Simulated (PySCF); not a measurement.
## Electronic structure of C$_{4}$H$_{3}$ClS$_{2}$ (SMILES Sc1csc(Cl)c1) in real space

```xyz
10

S    -2.0971   -1.1787   -0.1743
C    -0.6160   -0.2394   -0.0400
C    -0.5477    1.1081    0.1265
S     1.0814    1.6647    0.2150
C     1.6646    0.0423    0.0237
Cl    3.3396   -0.2857    0.0048
C     0.6583   -0.8605   -0.0999
H    -2.9226   -0.1411   -0.0540
H    -1.3518    1.8121    0.2030
H     0.8001   -1.9172   -0.2273
```

Geometry: GFN2-xTB.

Method: wB97X-D/pcSseg-1, SCF density, in a acetonitrile solvent model, non-relativistic in PySCF 2.14.0.

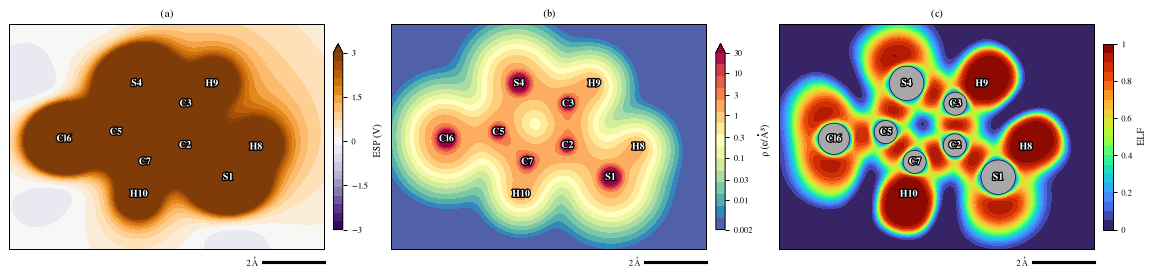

Figure 1. (a) molecular electrostatic potential; (b) electron density; (c) electron localisation function on the molecular plane. Grey discs cover the atomic cores in the ELF map.

**What do the fields say about this system?**

The section cuts through S, C, Cl and H sites.
C–C (1.36 Å): ρ at the midpoint is about 2.2 e/Å³; the ELF peaks at about 0.95 between the atoms; a covalent bond.
C–Cl (1.71 Å): ρ at the midpoint is about 1.5 e/Å³; the ELF peaks at about 0.90 between the atoms; localised, covalent bonding.
C–S (1.72 Å): ρ is about 1.4 e/Å³ halfway; the ELF peaks at about 0.90 between the atoms, as expected for localised, covalent bonding.
C–H (1.07 Å): ρ at the midpoint is about 2.1 e/Å³; the ELF climbs to about 1 towards the hydrogen, as it does in any bond to H: an ordinary covalent bond to hydrogen.
C–C (1.42 Å): the density is about 2 e/Å³ at the midpoint; the ELF peaks at about 0.95 between the atoms: localised, covalent bonding.
The ELF also peaks beside S1, Cl6 and S4, away from the bonds: lone-pair regions.
In this plane, outside the dense part of the molecule, the potential is most negative (−0.4 V) near S1.

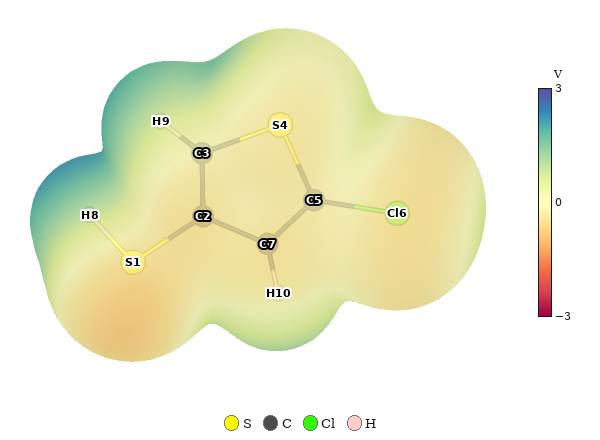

Figure 2. The molecular electrostatic potential painted on the density surface at 0.002 e/bohr³, seen at a tilt; the colour scale runs from red (negative) to blue (positive).

**Describe the electrostatic potential map.**

The most negative region (about −0.8 V) lies over S1, the most positive (about +2.1 V) over H8. Cl6 shows a σ-hole: about +0.6 V at the tip opposite its bond, against about −0.4 V on its flanks.

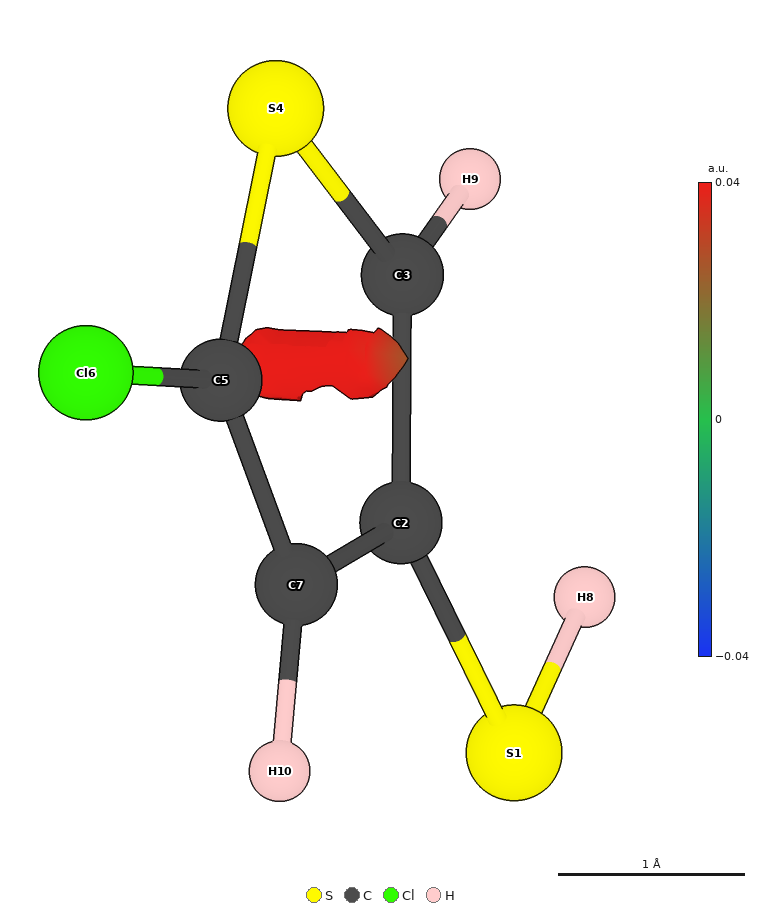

Figure 3. Non-covalent interaction (NCI) plot: the surface where the reduced density gradient is 0.5, for densities under 0.05 a.u., coloured by sign(λ₂)ρ; seen at an oblique angle.

**Which non-covalent interactions does the plot reveal?**

Inside the ring or cage of C2, C3, S4, C5 and C7: steric crowding (red).

Cost: the wB97X-D/pcSseg-1 NMR shielding run behind this (10 atoms in its input) took 26 s of wall time on one thread of Arm Neoverse V1, with a peak memory of 0.81 GiB. The host was shared, so the time is rough.
